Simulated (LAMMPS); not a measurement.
# Quenching a melt: 70SiO₂–18Li₂O–12CaO (mol %) glass

95 atoms are held at 4000 K as a melt and then, over the shaded 74 ps, cooled to 300 K at 50 K/ps at fixed volume, with the pair potential of Pedone and co-workers (2006) in LAMMPS; after 10 ps more at zero pressure the cell has 2.43 g/cm³. Dots are single snapshots, and so few atoms make the temperature jump about.

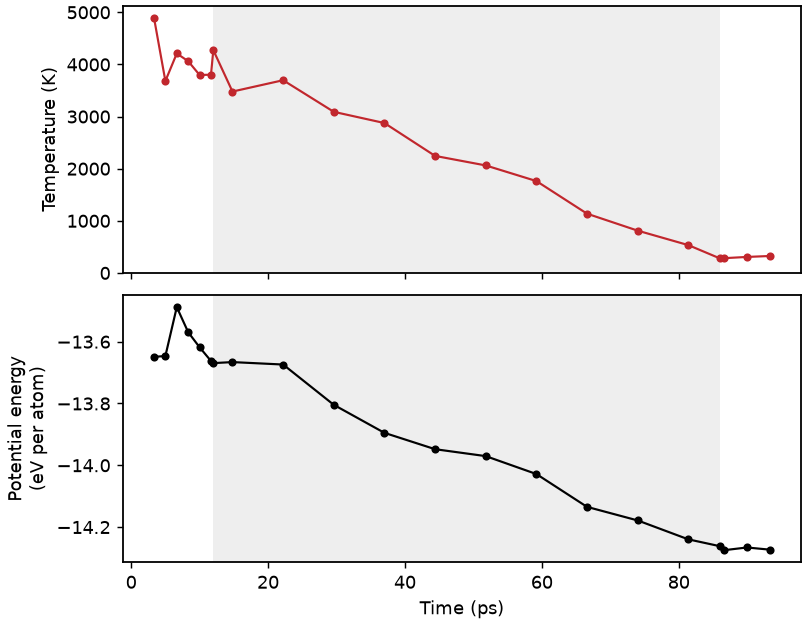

From the melt to the end the potential energy falls by 0.66 eV per atom. Atoms that swing about fixed places lose 3/2 k_B of it for each kelvin, 0.47 eV from the mean 3971 K of the melt to 316 K; the other 0.19 eV goes with the change of structure, and with the wider swings of a melt. 50 K/ps is 5 × 10¹³ K/s, far faster than a real melt is cooled.

Unless a measurement is named, the values are calculated.

Cost of the run (LAMMPS, preparing the cell, Li12Ca4Si23O56, 95 atoms): 1.9 min of wall time on 1 thread of Intel Xeon at 2.80GHz (Skylake/Cascade Lake), shared host.
